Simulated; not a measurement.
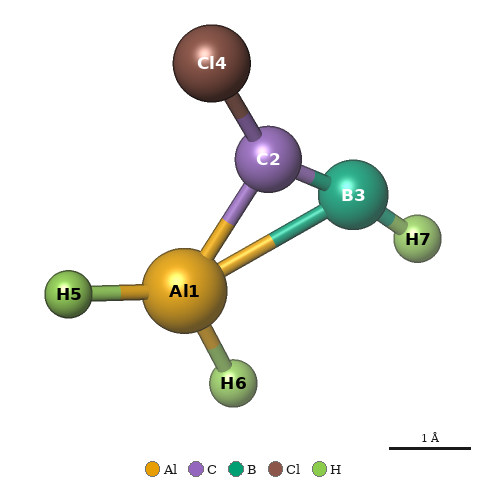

Orthographic view. Atoms fade into the background with distance from the viewer. Computed geometry: PBE0-D4/def2-TZVP optimisation. No frequency run is at hand to confirm it as a minimum.

Give the geometry as a Z-matrix, atoms in numerical order, with these reference atoms: 2 to 1; 3 to 2, 1; 4 to 2, 3, 1; 5 to 1, 2, 3; 6 to 1, 5, 2; 7 to 3, 1, 5.

```
Al 
C    1   1.974
B    2   1.355   1    91.9
Cl   2   1.689   3   149.5   1   180.0
H    1   1.578   2   114.8   3   180.0
H    1   1.584   5   124.4   2   180.0
H    3   1.173   1   115.8   5   180.0
```

Time and hardware: the PBE0-D4/def2-TZVP run behind this (7 atoms in its input) needed 23 s of wall time on 2 threads of Arm Neoverse V2. The host was shared, so the time is rough. The program was a development build.
